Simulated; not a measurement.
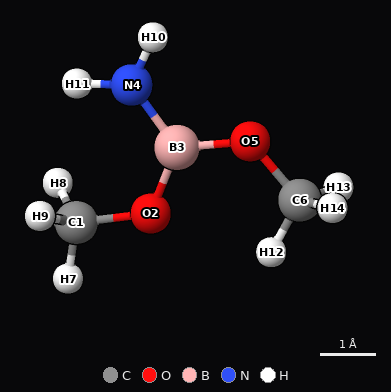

Starting structure of C₂H₈BNO₂. The picture is a ball-and-stick view, seen at a tilt.

The start comes from PBE-D4/def2-SVP.

These are results of an electronic-structure code, RKS PBE0-D4/def2-TZVP, not measurements.

Input file:
```yaml
crystal:
  periodic: [false, false, false]
  atoms:
    - {symbol: C, position_ang: [-1.938504, 0.597041, -0.368333]}
    - {symbol: O, position_ang: [-0.640734, 0.548991, 0.170721]}
    - {symbol: B, position_ang: [0.265195, -0.419963, -0.232175]}
    - {symbol: N, position_ang: [-0.044358, -1.421639, -1.192593]}
    - {symbol: O, position_ang: [1.529005, -0.420587, 0.318969]}
    - {symbol: C, position_ang: [1.918583, 0.519754, 1.298522]}
    - {symbol: H, position_ang: [-2.498071, 1.423363, 0.116956]}
    - {symbol: H, position_ang: [-2.505552, -0.347814, -0.189819]}
    - {symbol: H, position_ang: [-1.932549, 0.790589, -1.467877]}
    - {symbol: H, position_ang: [0.648154, -2.115702, -1.466101]}
    - {symbol: H, position_ang: [-0.934962, -1.503379, -1.674854]}
    - {symbol: H, position_ang: [1.172960, 1.332819, 1.421144]}
    - {symbol: H, position_ang: [2.054404, 0.018066, 2.282652]}
    - {symbol: H, position_ang: [2.893631, 0.969261, 1.011388]}
basis:
  gaussian: {orbitals: def2-TZVP}
hamiltonian: {xc: pbe0, dispersion: d4}
relax: {f_tol: 0.005, max_steps: 150}
```

Run as
```bash
dft run in.yaml --threads 4 --pin off --events-out ev --progress --plain --max-ram 11315MiB
```

> Predict the outcome.

The energy falls by 6.64 kJ/mol in 27 accepted moves (34 points after the start). The largest force component goes from 0.6 to 0.0024 eV/Å. The line search rejected the trial steps at points 5, 8, 13, 14, 24, 25, 32 of the run, counted from 0. The forces were under the threshold at step 30 (counted from 0), but the run went on from there. The largest move after the best rigid fit is that of H13, 0.87 Å. Largest moves by element: H 0.87 Å, C 0.14 Å, N 0.10 Å, O 0.09 Å, B 0.04 Å. Among the contacts that change: C1–H8 1.116 → 1.096 Å, C1–H7 1.110 → 1.091 Å, N4–H10 1.018 → 1.003 Å, O2–B3 1.386 → 1.373 Å. Among other motions, groups turn about O5–C6 by about 50°.

Final geometry:

```xyz
14

C    -1.9524    0.5085   -0.2610
O    -0.6361    0.4956    0.2247
B     0.2843   -0.4001   -0.2616
N    -0.0122   -1.3522   -1.2609
O     1.5550   -0.3732    0.2450
C     1.8996    0.5576    1.2440
H    -2.5002    1.2930    0.2625
H    -2.4595   -0.4462   -0.0781
H    -1.9842    0.7247   -1.3354
H     0.6886   -1.9902   -1.5903
H    -0.9080   -1.4550   -1.6971
H     1.7685    1.5868    0.8967
H     1.2944    0.4222    2.1453
H     2.9493    0.3992    1.4948
```

The end point in the same view:

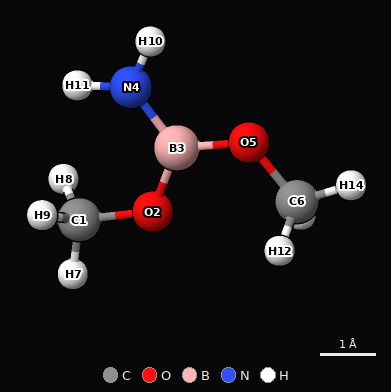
